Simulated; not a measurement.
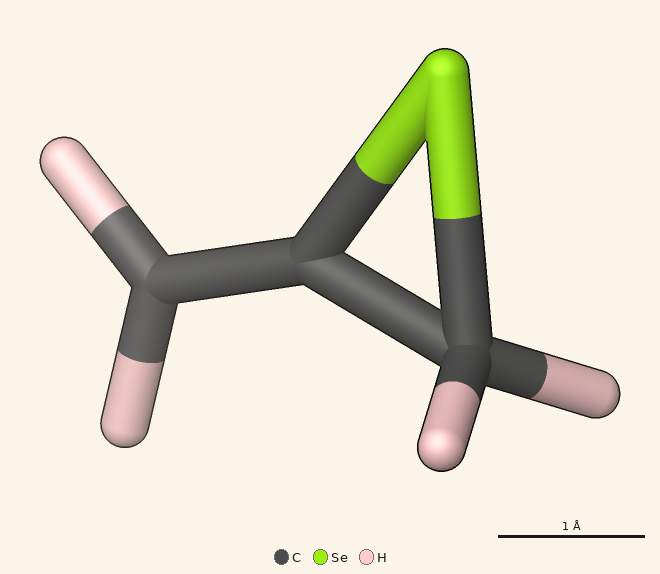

The picture shows the input geometry.

Input file:

```yaml
crystal:
  periodic: [false, false, false]
  atoms:
    - {symbol: C, position_ang: [-0.463440, 1.315786, -0.209535]}
    - {symbol: C, position_ang: [-0.123268, 0.046334, -0.270572]}
    - {symbol: C, position_ang: [0.508957, -1.047545, 0.426119]}
    - {symbol: Se, position_ang: [-0.188649, -1.473489, -1.387555]}
    - {symbol: H, position_ang: [-0.975611, 1.809344, -1.024875]}
    - {symbol: H, position_ang: [-0.230548, 1.896829, 0.676648]}
    - {symbol: H, position_ang: [1.591498, -1.067813, 0.500712]}
    - {symbol: H, position_ang: [-0.026937, -1.536647, 1.233258]}
basis:
  gaussian: {orbitals: "6-31G*"}
hamiltonian: {xc: {name: r2SCAN}}
md: {timestep: 1 fs, n_steps: 30, ensemble: nvt_langevin, temperature: 1000, initial_velocities: maxwell_boltzmann, friction: 0.01, seed: 148}
```

Command:

```sh
dft run in.yaml --threads 2 --pin off --events-out ev --progress --plain --max-ram 4352MiB
```

What the program printed (its end):

```
mean field -68513.33643410 eV, -2517.8186739459 hartree, gradient 1.9e-5 eV, S^2 0.000000; 1 other end points of the search recorded, 0 dependent functions left out
the calculation of the forces begins
reference -68513.33644147 eV, -2517.8186742167 hartree; 28, 28 occupied and 60, 60 virtual orbitals, 1037 factors
md step    30: t =    30.00 fs  T =   621.6 K  F+E_penalty+E_count = -68513.33643410 eV  E_kin = 0.642800 eV  (49 SCF iters)
Total energy: -68513.33644147 eV, -2517.8186742167 hartree
Atom 0 at    -0.437908     1.357345    -0.376524 Å, force     0.509122     0.375631     1.111610 eV/Å
Atom 1 at    -0.034741     0.108887    -0.228379 Å, force    -1.013278    -1.256677    -0.827626 eV/Å
Atom 2 at     0.216591    -1.072209     0.585773 Å, force    -0.802839     1.350843    -1.783631 eV/Å
Atom 3 at    -0.195134    -1.499636    -1.358438 Å, force     0.789885     0.378108     0.353399 eV/Å
Atom 4 at    -0.521910     1.917954    -1.285606 Å, force    -0.335358    -0.259868    -0.733480 eV/Å
Atom 5 at    -0.570608     1.954671     0.516486 Å, force     0.246148     0.264740     0.374715 eV/Å
Atom 6 at     1.199612    -1.211757     0.897721 Å, force     1.931829    -0.466378     0.395995 eV/Å
Atom 7 at    -0.505463    -1.481956     1.221249 Å, force    -1.325509    -0.386399     1.109018 eV/Å
Dipole moment:     0.024335     0.185283     0.359430 e Å
```

The run converged.

The run behind this (8 atoms in its input) took 89 s of wall time on 2 threads of Arm Neoverse V1. The host was shared with other jobs. The program was a development build.
